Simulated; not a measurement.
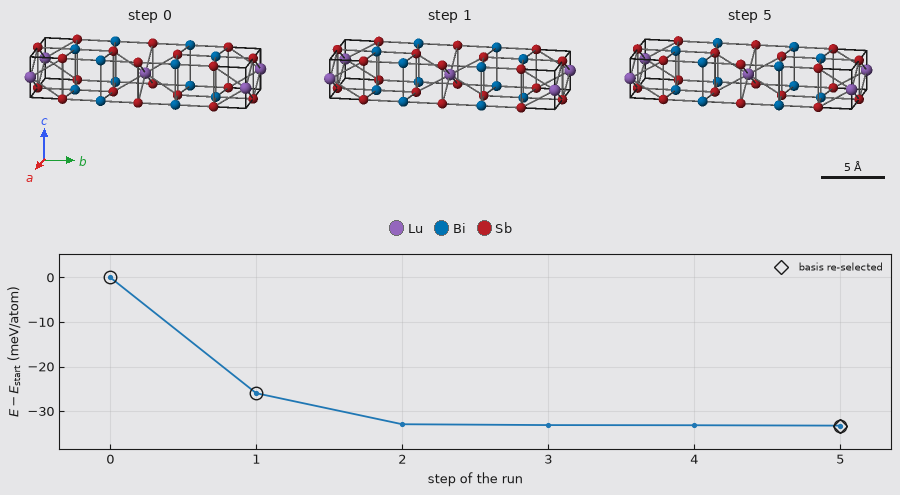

Frames of a relaxation of crystalline LuBi2Sb3 (built on the SrCu2O3-65 type type), marked on the history of the run. A ball-and-stick model of the conventional cell (2 times the calculation's cell), seen slightly off an axis. Lengths and directions refer to the drawn axes.

Level of theory: DFT, r2SCAN+rVV10, plane waves, PAW. Set-up: plane-wave cutoff 500 eV; k-point mesh 4 × 4 × 8; occupations fermi dirac; smearing width 0.03 eV; no spin polarisation; cell and atoms relaxed; force threshold 0.01 eV/Å; at most 120 steps.

### What happens along the run?

The largest moves relative to the cell, 0.023 Å, are those of Sb atoms. By element the largest moves are Sb 0.023 Å, Bi 0.019 Å. Lu stays in place. The volume changes by +0.9 %, with a 6.047 → 6.164 Å (+1.9 %), b 17.513 → 18.011 Å (+2.8 %), c 3.344 → 3.218 Å (−3.8 %). Some distances before and after: Sb–Sb 3.344 → 3.218 Å, Bi–Bi 3.344 → 3.218 Å, Lu–Lu 3.344 → 3.218 Å, Bi–Sb 3.104 → 3.188 Å. The space group stays Cmmm (No. 65). After 4 accepted moves (5 points after the start) the energy has fallen by 33.2 meV per atom. Largest force component: 0.075 eV/Å at the start, 0.00027 eV/Å at the end. Pressure: 1.09 GPa at the start and 0.00 GPa at the end. At 1 point the geometry stayed and the basis and grid were re-selected for the new cell (energy shift of 0.1 meV per atom at most each time). Cost: 3.3 min on 2 threads of Arm Neoverse V2 (shared host), peak memory 1.7 GiB. From step 0 to 1: volume +2.4 %, energy −26.0 meV per atom. From step 1 to 5: Bi atoms move most (0.02 Å), volume −1.5 %, energy −7.3 meV per atom.

```
step  E − E(0), meV/atom  largest force component, eV/Å  pressure, GPa  volume, Å³/atom                      note
   0                0.00                         0.0746           1.09           29.516                          
   1              -25.97                         0.1113          -1.00           30.237                          
   2              -32.93                         0.0270          -0.18           29.864                          
   3              -33.12                         0.0133           0.13           29.710                          
   4              -33.16                         0.0002           0.00           29.773                          
   5              -33.24                         0.0003           0.00           29.773  same geometry, new basis
```
